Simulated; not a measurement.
```cif
data_structure
_symmetry_space_group_name_H-M 'P 1'
_symmetry_Int_Tables_number 1
_cell_length_a 5.0932
_cell_length_b 5.0932
_cell_length_c 23.4767
_cell_angle_alpha 90.000
_cell_angle_beta 90.000
_cell_angle_gamma 120.000
_cell_volume 527.41
loop_
_atom_site_label
_atom_site_type_symbol
_atom_site_fract_x
_atom_site_fract_y
_atom_site_fract_z
_atom_site_occupancy
Br1 Br 0.33333 0.66667 0.41665 1
Br2 Br 0.66667 0.33333 0.41672 1
Ra1 Ra 0.00000 0.00000 0.50000 1
Br3 Br 0.33333 0.66667 0.58328 1
Br4 Br 0.66667 0.33333 0.58335 1
```

Built by placing these elements on a known structure type.

All numbers below come from an electronic-structure code, DFT PBE+D3(BJ), scalar-relativistic, plane waves, PAW.

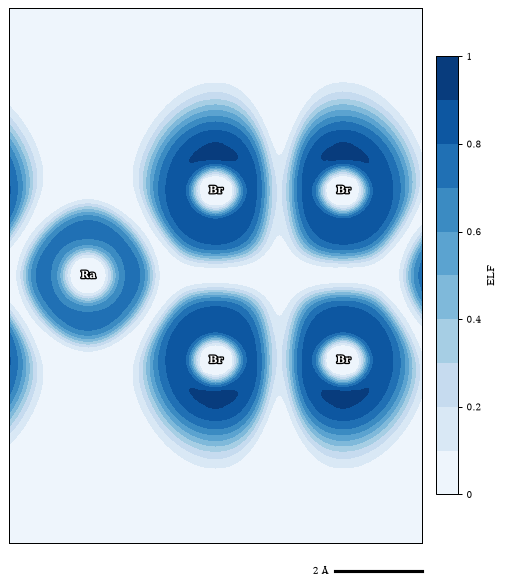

RaBr4 (slab). Electron localisation function on the (110) plane of the calculation cell, a cut from vacuum to vacuum.

In a PAW calculation such maps are meaningful between the atoms, not at the nuclei.

Q: Describe what can be read from this map.

A:
- The plane passes through Br and Ra nuclei.
- Ra–Br (3.53 Å): the ELF is about 0.10 at the midpoint (no localised pair shows between them).
- The features right at Ra lie inside the PAW spheres, where the map follows smoothed inner orbitals and isn't to be read closely.

Q: Does the calculation make it a metal, or give it a gap?

A: It is gapless in this calculation (a metal or semimetal).

The PBE+D3(BJ) single point behind this (5 atoms in its input) needed 86 s on 2 threads of Arm Neoverse V2, with a peak memory of 2 GiB. Launch command: `dft run input.yaml --threads 2 --pin off --max-ram 4096MiB --backend cpu --events-out ev --progress --plain --runs-dir out`. The host was shared, so the time is rough. The program was a development build.
